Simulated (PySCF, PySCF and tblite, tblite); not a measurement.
**C5H6N2OSi: a path driven as rotation about a bond, and NMR exchange**

Aim: the barrier and rate of rotation about a bond in C5H6N2OSi (`C#C[SiH2]Nc1cnoc1`), and what it does to NMR lines.

Computed with tblite 0.8.0 (tight binding) and PySCF 2.14.0 (DFT, with response routines of our own); each step states its level. Atoms count from 0 throughout.

## (1) The starting structure

15 atoms, charge 0, multiplicity 1; geometry from: force field or distance geometry start.

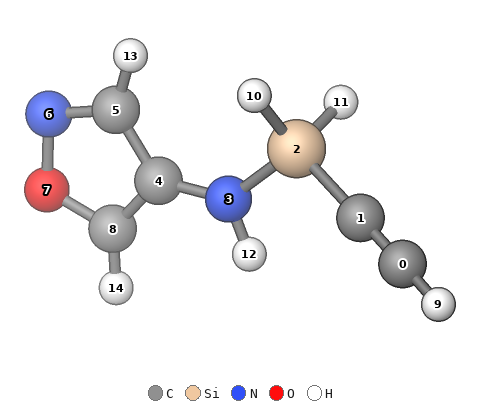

The starting geometry (carbon grey, silicon light orange, nitrogen blue, oxygen red, hydrogen white), atoms numbered.

## (2) GFN2-xTB relaxation, start minimum

Job settings and geometry (Å):

```
{"job": {"xc": "GFN2-xTB", "basis": "xTB", "kind": "relax"}, "charge": 0, "multiplicity": 1}
C      3.810800    -0.603600     1.108200
C      2.885900    -0.207100     0.420600
Si     1.475900     0.383000    -0.615000
N      0.046900    -0.339600    -0.077500
C     -1.266900    -0.055600    -0.221900
C     -1.894900     1.045300    -0.859700
N     -3.222400     0.968100    -0.806300
O     -3.482100    -0.207800    -0.114500
C     -2.312500    -0.814000     0.220800
H      4.608500    -0.943700     1.716100
H      1.287500     1.852100    -0.527200
H      1.642300    -0.013300    -2.030400
H      0.273200    -1.223700     0.397700
H     -1.442000     1.898600    -1.351100
H     -2.414600    -1.731000     0.762400
```

Run with:

```sh
OMP_NUM_THREADS=1 python ens_run.py task.json out
```

The driver reads the study from task.json and runs its stages one after another.

What it wrote:

```text
step      E/eV     max force
  0    -688.40941    2.422
  1    -688.49276    4.174
  2    -688.52806    2.744
  3    -688.58866    0.685
  4    -688.60182    0.360
  5    -688.61635    0.599
  6    -688.62838    0.358
  7    -688.63385    0.229
  8    -688.63961    0.247
  9    -688.64388    0.270
 10    -688.64680    0.158
 11    -688.64868    0.097
 12    -688.65001    0.106
 13    -688.65114    0.128
 14    -688.65234    0.102
 15    -688.65364    0.095
 16    -688.65493    0.090
 17    -688.65609    0.110
 18    -688.65714    0.110
 19    -688.65808    0.074
 20    -688.65888    0.078
 21    -688.65958    0.069
 22    -688.66024    0.079
 23    -688.66086    0.065
 24    -688.66136    0.072
 25    -688.66174    0.052
 26    -688.66209    0.054
 27    -688.66252    0.066
 28    -688.66308    0.072
 29    -688.66362    0.077
 30    -688.66397    0.042
 31    -688.66414    0.027
 32    -688.66426    0.029
 33    -688.66441    0.041
 34    -688.66461    0.043
 35    -688.66482    0.046
 36    -688.66497    0.033
 37    -688.66507    0.021
 38    -688.66516    0.025
 39    -688.66531    0.042
 40    -688.66554    0.057
 41    -688.66583    0.058
 42    -688.66611    0.036
 43    -688.66633    0.041
 44    -688.66655    0.039
 45    -688.66681    0.047
 46    -688.66713    0.050
 47    -688.66750    0.054
 48    -688.66796    0.067
 49    -688.66859    0.088
 50    -688.66935    0.084
 51    -688.66995    0.053
 52    -688.67030    0.041
 53    -688.67058    0.039
 54    -688.67094    0.053
 55    -688.67151    0.069
 56    -688.67233    0.074
 57    -688.67319    0.072
 58    -688.67390    0.068
 59    -688.67439    0.051
 60    -688.67474    0.056
 61    -688.67513    0.073
 62    -688.67563    0.068
 63    -688.67638    0.043
 64    -688.67659    0.059
 65    -688.67671    0.075
 66    -688.67679    0.034
 67    -688.67685    0.029
 68    -688.67696    0.020
 69    -688.67714    0.032
 70    -688.67730    0.030
 71    -688.67741    0.019
 72    -688.67748    0.018
 73    -688.67756    0.020
 74    -688.67766    0.025
 75    -688.67777    0.029
 76    -688.67788    0.026
 77    -688.67797    0.024
 78    -688.67806    0.019
 79    -688.67817    0.029
 80    -688.67828    0.029
 81    -688.67835    0.020
 82    -688.67839    0.016
 83    -688.67843    0.014
 84    -688.67848    0.021
 85    -688.67853    0.020
 86    -688.67858    0.016
 87    -688.67862    0.014
 88    -688.67866    0.019
 89    -688.67870    0.021
 90    -688.67875    0.019
 91    -688.67881    0.020
 92    -688.67887    0.020
 93    -688.67896    0.022
 94    -688.67906    0.025
 95    -688.67918    0.027
 96    -688.67928    0.031
 97    -688.67938    0.024
 98    -688.67945    0.015
 99    -688.67953    0.017
100    -688.67958    0.020
101    -688.67961    0.014
102    -688.67963    0.006
103    -688.67963    0.005
104    -688.67964    0.007
105    -688.67964    0.005
106    -688.67964    0.003
```

Relaxing gained 0.270 eV and moved the atoms by 0.32 Å on average (rms).

## (3) Relaxed scan, rotation

Job settings and geometry (Å):

```
{"job": {"xc": "GFN2-xTB", "basis": "xTB", "coordinate": [["t", [5, 4, 3, 2], 0.25], ["t", [5, 4, 3, 12], 0.25], ["t", [8, 4, 3, 2], 0.25], ["t", [8, 4, 3, 12], 0.25]], "kind": "drive"}, "charge": 0, "multiplicity": 1}
C      3.795576    -0.727055     0.889053
C      2.844208    -0.221147     0.357393
Si     1.411336     0.587800    -0.483559
N      0.066499    -0.314278     0.138794
C     -1.252073    -0.112311    -0.169209
C     -1.799936     0.856332    -1.053183
N     -3.098665     0.760294    -1.104104
O     -3.465340    -0.241861    -0.285117
C     -2.366447    -0.773674     0.281839
H      4.623837    -1.175665     1.358564
H      1.307145     1.999050    -0.093346
H      1.503630     0.429507    -1.939943
H      0.216674    -1.065572     0.793509
H     -1.283410     1.594425    -1.631285
H     -2.507447    -1.587856     0.962602
```

What it wrote:

```text
point  coordinate     E/eV
  0    -75.100     -688.66158
  1    -60.300     -688.61176
  2    -45.500     -688.53867
  3    -30.500     -688.45316
  4    -15.100     -688.39732
  5      0.300     -688.38575
  6     15.600     -688.42113
  7     30.700     -688.47277
  8     45.700     -688.53116
  9     60.500     -688.57285
 10     75.400     -688.60390
 11     90.200     -688.61589
```

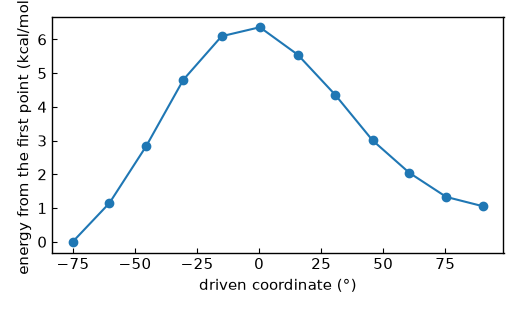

Energy along the scan.

## (4) Nudged elastic band, leg 1

The job, as its differences from that of step 3:

```diff
@@ -1,2 +1,2 @@
-{"job": {"xc": "GFN2-xTB", "basis": "xTB", "coordinate": [["t", [5, 4, 3, 2], 0.25], ["t", [5, 4, 3, 12], 0.25], ["t", [8, 4, 3, 2], 0.25], ["t", [8, 4, 3, 12], 0.25]], "kind": "drive"}, "charge": 0, "multiplicity": 1}
+{"job": {"xc": "GFN2-xTB", "basis": "xTB", "kind": "neb"}, "charge": 0, "multiplicity": 1}
 C      3.795576    -0.727055     0.889053
```

What it wrote:

```text
image   E - E0 / eV
  0       0.0000
  1       0.1047
  2       0.2956
  3       0.1999
  4       0.0925
  5       0.0571
  6       0.0093
```

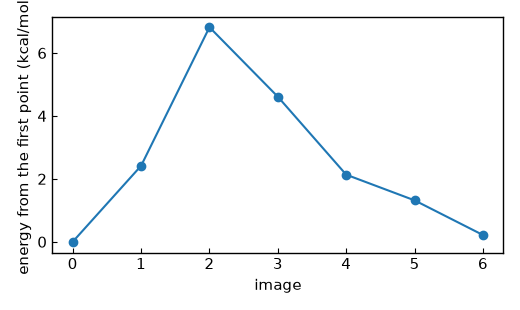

Energy along the band.

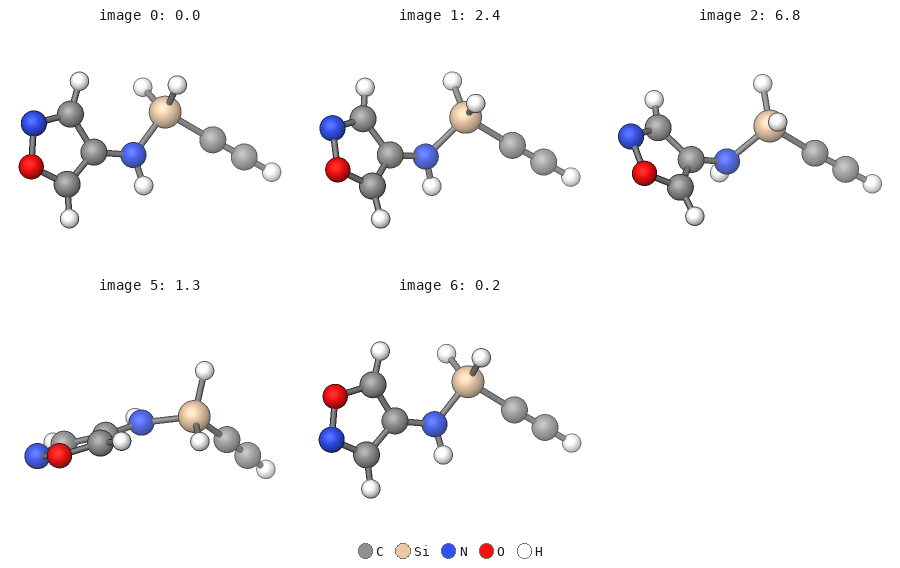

Images along the band, with energies in kcal/mol.

## (5) Saddle search, leg 1

Job settings and geometry (Å):

```
{"job": {"xc": "GFN2-xTB", "basis": "xTB", "kind": "saddle"}, "charge": 0, "multiplicity": 1}
C      3.793360    -0.783561     1.112506
C      2.815971    -0.256298     0.653395
Si     1.363808     0.649312    -0.046257
N      0.113101    -0.544149    -0.143252
C     -1.236463    -0.193881    -0.226715
C     -1.941324     0.408530    -1.304452
N     -3.185340     0.619538    -0.983775
O     -3.354396     0.183333     0.283441
C     -2.197654    -0.301772     0.742480
H      4.640474    -1.259305     1.517304
H      0.862209     1.667954     0.875665
H      1.753285     1.228308    -1.343601
H      0.321246    -1.415674    -0.609022
H     -1.568351     0.680685    -2.270850
H     -2.179925    -0.683020     1.743134
```

What it wrote:

```text
step      E/eV     max force
  0    -688.38400   0.0286
  1    -688.38915   0.1126
  2    -688.38647   0.0335
  3    -688.38843   0.0259
  4    -688.39038   0.0548
  5    -688.38930   0.0091
  6    -688.39022   0.0132
  7    -688.39115   0.0084
  8    -688.39233   0.0117
  9    -688.39338   0.0180
 10    -688.39430   0.0168
 11    -688.39536   0.0214
 12    -688.39609   0.0375
 13    -688.39657   0.0308
 14    -688.39676   0.0329
 15    -688.39680   0.0033
lowest wavenumbers (cm-1): -154.0 32.7 67.4 129.5 178.7 213.9
```

Point group C1; 1 imaginary mode, 154i cm⁻¹, carried by H12. Steps downhill from it reached both ends.

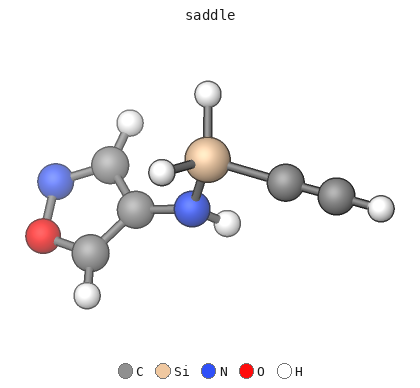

The saddle point.

## (6) Saddle search, other pyramid

Job settings and geometry (Å):

```
{"job": {"xc": "GFN2-xTB", "basis": "xTB", "kind": "saddle"}, "charge": 0, "multiplicity": 1}
C      3.673216    -1.768804     0.607201
C      2.482229    -1.877768     0.492767
Si     0.654642    -2.098577     0.324815
N      0.097907    -0.481398     0.066329
C     -1.242280    -0.178024    -0.176503
C     -1.854306     0.268744    -1.380067
N     -3.126466     0.479871    -1.201645
O     -3.405802     0.195081     0.088984
C     -2.288157    -0.195958     0.707187
H      4.715964    -1.664225     0.705118
H      0.290041    -2.863129    -0.870062
H      0.137919    -2.741397     1.544958
H      0.608955     0.280809     0.486288
H     -1.400472     0.431044    -2.336558
H     -2.356379    -0.453438     1.744529
```

What it wrote:

```text
step      E/eV     max force
  0    -688.38244   0.2690
  1    -688.39036   0.0907
  2    -688.39058   0.0121
  3    -688.39060   0.0064
  4    -688.39060   0.0017
lowest wavenumbers (cm-1): -196.6 30.7 65.8 120.1 135.4 213.0
```

Point group C1; 1 imaginary mode, 197i cm⁻¹, carried by H12. Steps downhill from it reached both ends.

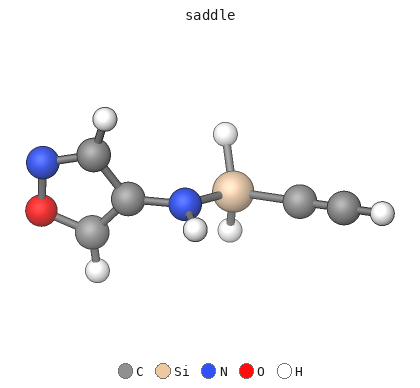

The saddle point.

## (7) Shieldings, start: CAM-B3LYP/pcSseg-1

Job settings and geometry (Å):

```
{"job": {"kind": "nmr", "xc": "CAM-B3LYP", "basis": "pcSseg-1", "pop": false}, "charge": 0, "multiplicity": 1}
C      3.795576    -0.727055     0.889053
C      2.844208    -0.221147     0.357393
Si     1.411336     0.587800    -0.483559
N      0.066499    -0.314278     0.138794
C     -1.252073    -0.112311    -0.169209
C     -1.799936     0.856332    -1.053183
N     -3.098665     0.760294    -1.104104
O     -3.465340    -0.241861    -0.285117
C     -2.366447    -0.773674     0.281839
H      4.623837    -1.175665     1.358564
H      1.307145     1.999050    -0.093346
H      1.503630     0.429507    -1.939943
H      0.216674    -1.065572     0.793509
H     -1.283410     1.594425    -1.631285
H     -2.507447    -1.587856     0.962602
```

What it wrote:

```text
coarse grid: 13984 points
cycle   1  E = -667.8882546791  dE =  1.792e+00  |g| = 5.529e-01  |ddm| = 3.867e+00
cycle   2  E = -667.9013196235  dE = -1.306e-02  |g| = 5.546e-01  |ddm| = 9.559e-01
cycle   3  E = -667.9554131069  dE = -5.409e-02  |g| = 1.369e-01  |ddm| = 4.182e-01
cycle   4  E = -667.9585464355  dE = -3.133e-03  |g| = 4.507e-02  |ddm| = 1.053e-01
cycle   5  E = -667.9589380017  dE = -3.916e-04  |g| = 1.435e-02  |ddm| = 4.951e-02
cycle   6  E = -667.9589805595  dE = -4.256e-05  |g| = 4.373e-03  |ddm| = 1.588e-02
cycle   7  E = -667.9589855542  dE = -4.995e-06  |g| = 1.079e-03  |ddm| = 4.658e-03
final grid: 133392 points
cycle   8  E = -668.0371466325  dE = -2.643e-05  |g| = 3.573e-03  |ddm| = 2.117e-02
cycle   9  E = -668.0371464886  dE =  1.440e-07  |g| = 3.847e-03  |ddm| = 5.929e-03
cycle  10  E = -668.0371492585  dE = -2.770e-06  |g| = 7.926e-04  |ddm| = 2.585e-03
cycle  11  E = -668.0371493792  dE = -1.207e-07  |g| = 1.662e-04  |ddm| = 5.913e-04
cycle  12  E = -668.0371493854  dE = -6.197e-09  |g| = 8.500e-05  |ddm| = 2.280e-04
cycle  13  E = -668.0371493870  dE = -1.611e-09  |g| = 1.291e-05  |ddm| = 8.027e-05
cycle  14  E = -668.0371493871  dE = -5.980e-11  |g| = 7.296e-06  |ddm| = 2.576e-05
converged SCF energy = -668.0371493871

GIAO shielding tensors (ppm)
atom      isotropic    diamagn.    paramagn.     s11        s22        s33       span
  0 C       79.904     260.504    -180.600     -7.980     -6.143    253.834    261.813
  1 C       98.007     257.978    -159.971     -2.812      6.757    290.075    292.887
  2 Si     404.946     879.777    -474.831    364.355    406.141    444.342     79.987
  3 N      227.655     328.179    -100.524    198.468    209.300    275.195     76.727
  4 C       45.310     245.605    -200.295    -27.573     37.389    126.115    153.689
  5 C       37.947     248.866    -210.919    -71.497     56.526    128.812    200.309
  6 N     -171.263     319.139    -490.402   -427.757   -157.690     71.659    499.416
  7 O      -53.264     399.905    -453.169   -205.935   -123.617    169.759    375.695
  8 C       33.532     253.077    -219.545    -41.419     35.887    106.129    147.548
  9 H       29.834      32.881      -3.048     24.687     24.908     39.907     15.220
 10 H       26.604      29.017      -2.413     23.350     25.011     31.452      8.102
 11 H       26.601      28.809      -2.208     23.341     25.006     31.456      8.115
 12 H       29.143      35.022      -5.879     19.216     30.579     37.633     18.417
 13 H       23.834      29.848      -6.013     21.591     22.143     27.769      6.178
 14 H       23.524      30.912      -7.388     21.758     22.208     26.605      4.846
```

Wall time 37 s (1 thread of Intel Xeon at 2.60GHz, shared host); peak memory 1.1 GiB.

This run: HOMO -7.63 eV, LUMO 0.61 eV; dipole 4.37 D.

## (8) Shieldings, saddle of leg 1: CAM-B3LYP/pcSseg-1

Job settings and geometry (Å):

```
{"job": {"kind": "nmr", "xc": "CAM-B3LYP", "basis": "pcSseg-1", "pop": false}, "charge": 0, "multiplicity": 1}
C      3.837119    -0.849759     0.850799
C      2.838114    -0.245052     0.568421
Si     1.330068     0.730835     0.131979
N      0.097907    -0.481398     0.066329
C     -1.242280    -0.178024    -0.176503
C     -1.854306     0.268744    -1.380067
N     -3.126466     0.479871    -1.201645
O     -3.405802     0.195081     0.088984
C     -2.288157    -0.195958     0.707187
H      4.707188    -1.387336     1.099471
H      0.941888     1.665791     1.190458
H      1.569820     1.436351    -1.138349
H      0.351757    -1.416752    -0.215035
H     -1.400472     0.431044    -2.336558
H     -2.356379    -0.453438     1.744529
```

What it wrote:

```text
coarse grid: 13984 points
cycle   1  E = -667.8857828048  dE =  1.763e+00  |g| = 5.637e-01  |ddm| = 3.830e+00
cycle   2  E = -667.8990635018  dE = -1.328e-02  |g| = 5.596e-01  |ddm| = 9.695e-01
cycle   3  E = -667.9547003046  dE = -5.564e-02  |g| = 1.326e-01  |ddm| = 4.231e-01
cycle   4  E = -667.9576068579  dE = -2.907e-03  |g| = 4.691e-02  |ddm| = 1.031e-01
cycle   5  E = -667.9580325682  dE = -4.257e-04  |g| = 1.362e-02  |ddm| = 5.062e-02
cycle   6  E = -667.9580718150  dE = -3.925e-05  |g| = 4.022e-03  |ddm| = 1.582e-02
cycle   7  E = -667.9580759382  dE = -4.123e-06  |g| = 6.172e-04  |ddm| = 4.390e-03
final grid: 133392 points
cycle   8  E = -668.0356787910  dE = -2.779e-05  |g| = 3.364e-03  |ddm| = 1.987e-02
cycle   9  E = -668.0356790640  dE = -2.730e-07  |g| = 3.452e-03  |ddm| = 5.842e-03
cycle  10  E = -668.0356811943  dE = -2.130e-06  |g| = 7.313e-04  |ddm| = 2.396e-03
cycle  11  E = -668.0356812858  dE = -9.150e-08  |g| = 1.683e-04  |ddm| = 5.384e-04
cycle  12  E = -668.0356812920  dE = -6.262e-09  |g| = 8.636e-05  |ddm| = 2.356e-04
cycle  13  E = -668.0356812936  dE = -1.575e-09  |g| = 1.583e-05  |ddm| = 7.763e-05
cycle  14  E = -668.0356812937  dE = -7.594e-11  |g| = 1.029e-05  |ddm| = 2.460e-05
converged SCF energy = -668.0356812937

GIAO shielding tensors (ppm)
atom      isotropic    diamagn.    paramagn.     s11        s22        s33       span
  0 C       81.080     260.379    -179.299     -8.024     -1.606    252.870    260.894
  1 C       96.553     258.435    -161.882     -4.428      3.935    290.152    294.580
  2 Si     399.343     879.738    -480.395    348.601    397.963    451.465    102.863
  3 N      248.547     325.431     -76.883    189.132    265.206    291.304    102.171
  4 C       49.540     243.357    -193.817    -23.539     58.242    113.916    137.456
  5 C       24.743     248.734    -223.990    -88.918     39.099    124.048    212.966
  6 N     -168.168     319.963    -488.131   -420.538   -150.668     66.702    487.240
  7 O      -63.156     399.446    -462.601   -196.947   -171.431    178.911    375.858
  8 C       15.053     253.474    -238.421    -78.847     14.490    109.517    188.365
  9 H       29.866      32.878      -3.012     24.823     24.911     39.864     15.041
 10 H       27.025      29.274      -2.249     23.755     25.702     31.618      7.863
 11 H       26.664      28.966      -2.302     22.808     25.485     31.698      8.890
 12 H       30.346      33.546      -3.200     21.501     28.704     40.835     19.334
 13 H       23.554      29.624      -6.070     20.710     22.621     27.331      6.622
 14 H       23.180      30.594      -7.414     21.299     21.873     26.367      5.067
```

Wall time 37 s (1 thread of Intel Xeon at 2.60GHz, shared host); peak memory 1 GiB.

In short: HOMO -8.86 eV, LUMO 0.64 eV; dipole 3.38 D.

## (9) Shieldings, end: CAM-B3LYP/pcSseg-1

Job settings and geometry (Å):

```
{"job": {"kind": "nmr", "xc": "CAM-B3LYP", "basis": "pcSseg-1", "pop": false}, "charge": 0, "multiplicity": 1}
C      3.865745    -0.919083     0.282175
C      2.815581    -0.360569     0.453203
Si     1.219340     0.524025     0.744751
N      0.145502    -0.286992    -0.347605
C     -1.182824    -0.008995    -0.529716
C     -2.092872    -0.645654    -1.417817
N     -3.281569    -0.119274    -1.325136
O     -3.221357     0.858326    -0.403519
C     -1.968066     0.934560     0.081161
H      4.782314    -1.412727     0.127354
H      0.766734     0.348347     2.129883
H      1.332904     1.943043     0.387080
H      0.478983    -1.039856    -0.928439
H     -1.904081    -1.451303    -2.098573
H     -1.770518     1.673709     0.828539
```

What it wrote:

```text
coarse grid: 13984 points
cycle   1  E = -667.8893716544  dE =  1.792e+00  |g| = 5.530e-01  |ddm| = 3.862e+00
cycle   2  E = -667.9025546597  dE = -1.318e-02  |g| = 5.543e-01  |ddm| = 9.553e-01
cycle   3  E = -667.9565000736  dE = -5.395e-02  |g| = 1.362e-01  |ddm| = 4.143e-01
cycle   4  E = -667.9595878584  dE = -3.088e-03  |g| = 4.516e-02  |ddm| = 1.039e-01
cycle   5  E = -667.9599833335  dE = -3.955e-04  |g| = 1.454e-02  |ddm| = 5.026e-02
cycle   6  E = -667.9600280821  dE = -4.475e-05  |g| = 4.297e-03  |ddm| = 1.606e-02
cycle   7  E = -667.9600329807  dE = -4.899e-06  |g| = 1.005e-03  |ddm| = 4.606e-03
final grid: 133392 points
cycle   8  E = -668.0378386736  dE = -2.655e-05  |g| = 3.386e-03  |ddm| = 1.901e-02
cycle   9  E = -668.0378388528  dE = -1.793e-07  |g| = 3.468e-03  |ddm| = 5.480e-03
cycle  10  E = -668.0378410637  dE = -2.211e-06  |g| = 7.659e-04  |ddm| = 2.404e-03
cycle  11  E = -668.0378411687  dE = -1.050e-07  |g| = 1.635e-04  |ddm| = 5.863e-04
cycle  12  E = -668.0378411749  dE = -6.210e-09  |g| = 8.421e-05  |ddm| = 2.120e-04
cycle  13  E = -668.0378411765  dE = -1.593e-09  |g| = 1.334e-05  |ddm| = 7.847e-05
cycle  14  E = -668.0378411766  dE = -7.776e-11  |g| = 6.876e-06  |ddm| = 2.468e-05
converged SCF energy = -668.0378411766

GIAO shielding tensors (ppm)
atom      isotropic    diamagn.    paramagn.     s11        s22        s33       span
  0 C       79.830     260.410    -180.580     -8.142     -5.955    253.586    261.728
  1 C       98.014     258.269    -160.256     -3.081      6.972    290.150    293.230
  2 Si     405.212     880.191    -474.978    361.405    406.320    447.912     86.508
  3 N      226.243     328.243    -102.000    200.747    206.813    271.168     70.421
  4 C       45.326     245.690    -200.364    -27.821     37.406    126.393    154.213
  5 C       33.937     247.352    -213.414    -71.305     54.499    118.618    189.923
  6 N     -168.776     318.803    -487.579   -425.759   -158.346     77.778    503.537
  7 O      -52.242     400.262    -452.504   -198.260   -120.077    161.612    359.872
  8 C       38.238     254.471    -216.233    -36.773     38.339    113.148    149.921
  9 H       29.823      32.844      -3.021     24.673     24.911     39.885     15.213
 10 H       26.724      29.529      -2.805     23.543     25.030     31.600      8.057
 11 H       26.726      29.333      -2.607     23.555     25.033     31.592      8.037
 12 H       29.133      34.578      -5.445     19.364     30.235     37.799     18.434
 13 H       23.863      28.864      -5.001     21.953     22.422     27.214      5.260
 14 H       23.638      31.781      -8.143     21.611     22.099     27.203      5.592
```

Wall time 37 s (1 thread of Intel Xeon at 2.60GHz, shared host); peak memory 1 GiB.

In short: HOMO -7.67 eV, LUMO 0.60 eV; dipole 4.25 D.

## (10) Single-point energy: CAM-B3LYP/pcSseg-1

Job settings and geometry (Å):

```
{"job": {"kind": "sp", "xc": "CAM-B3LYP", "basis": "pcSseg-1", "pop": false}, "charge": 0, "multiplicity": 1}
C      3.672405    -1.772060     0.596832
C      2.481808    -1.877691     0.475348
Si     0.654224    -2.091143     0.299407
N      0.094806    -0.467458     0.104415
C     -1.242843    -0.148279    -0.127604
C     -1.834707     0.233198    -1.362865
N     -3.114569     0.424330    -1.222965
O     -3.420894     0.183896     0.070771
C     -2.311123    -0.161335     0.729870
H      4.714920    -1.670800     0.700152
H      0.297508    -2.823765    -0.917828
H      0.128785    -2.767260     1.497666
H      0.629155     0.291226     0.499519
H     -1.359516     0.364228    -2.313170
H     -2.402949    -0.384256     1.773793
```

What it wrote:

```text
coarse grid: 13984 points
cycle   1  E = -667.8858048268  dE =  1.764e+00  |g| = 5.641e-01  |ddm| = 3.831e+00
cycle   2  E = -667.8991852783  dE = -1.338e-02  |g| = 5.594e-01  |ddm| = 9.653e-01
cycle   3  E = -667.9550635736  dE = -5.588e-02  |g| = 1.283e-01  |ddm| = 4.204e-01
cycle   4  E = -667.9577533547  dE = -2.690e-03  |g| = 4.722e-02  |ddm| = 1.006e-01
cycle   5  E = -667.9581843850  dE = -4.310e-04  |g| = 1.408e-02  |ddm| = 5.094e-02
cycle   6  E = -667.9582270763  dE = -4.269e-05  |g| = 4.131e-03  |ddm| = 1.624e-02
cycle   7  E = -667.9582315112  dE = -4.435e-06  |g| = 6.949e-04  |ddm| = 4.525e-03
final grid: 133392 points
cycle   8  E = -668.0358175277  dE = -2.764e-05  |g| = 3.274e-03  |ddm| = 1.972e-02
cycle   9  E = -668.0358179596  dE = -4.319e-07  |g| = 3.214e-03  |ddm| = 5.591e-03
cycle  10  E = -668.0358198336  dE = -1.874e-06  |g| = 6.958e-04  |ddm| = 2.265e-03
cycle  11  E = -668.0358199147  dE = -8.118e-08  |g| = 1.733e-04  |ddm| = 5.198e-04
cycle  12  E = -668.0358199214  dE = -6.678e-09  |g| = 8.588e-05  |ddm| = 2.192e-04
cycle  13  E = -668.0358199230  dE = -1.576e-09  |g| = 1.593e-05  |ddm| = 7.571e-05
cycle  14  E = -668.0358199231  dE = -8.936e-11  |g| = 1.055e-05  |ddm| = 2.530e-05
converged SCF energy = -668.0358199231
```

Run time: 18 s. Hardware: 1 thread of Intel Xeon at 2.60GHz, shared host; peak memory 0.74 GiB.

In short: HOMO -8.88 eV, LUMO 0.64 eV; dipole 3.53 D.

(Continued in part 2 of 2.)
